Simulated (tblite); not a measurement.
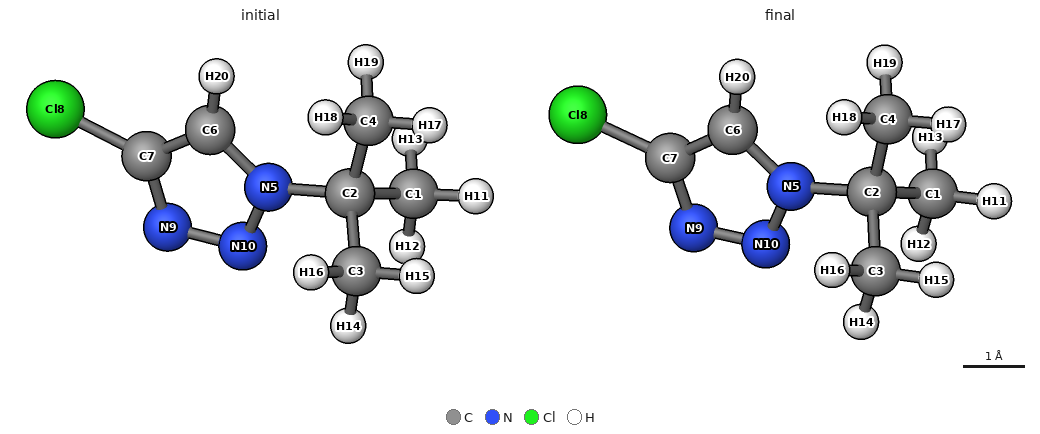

The structure of C6H10ClN3 before (left) and after (right) a relaxation, at one scale.

Style: ball-and-stick. Shown at a tilt.

The calculation used GFN2-xTB geometry optimisation, gas phase in tblite. 

Q: Summarise the run.

A: After 47 geometry steps the energy has fallen by 0.225 eV. The atom that moves furthest after the best rigid fit is H12 (0.15 Å). By element the largest moves are H 0.15 Å, N 0.11 Å, Cl 0.11 Å, C 0.07 Å. Near-neighbour distances that change, for instance: N9–N10 1.336 → 1.279 Å, N5–N10 1.351 → 1.325 Å, C7–N9 1.365 → 1.343 Å, C1–H11 1.107 → 1.086 Å. Among the angles between lasting bonds that change: C2–C3–H14 112.3° → 109.6°, C3–C2–N5 109.9° → 107.3°, C1–C2–C4 108.2° → 110.7°. The run took 0.35 s on 1 thread of AMD EPYC 9R14, on a shared host.
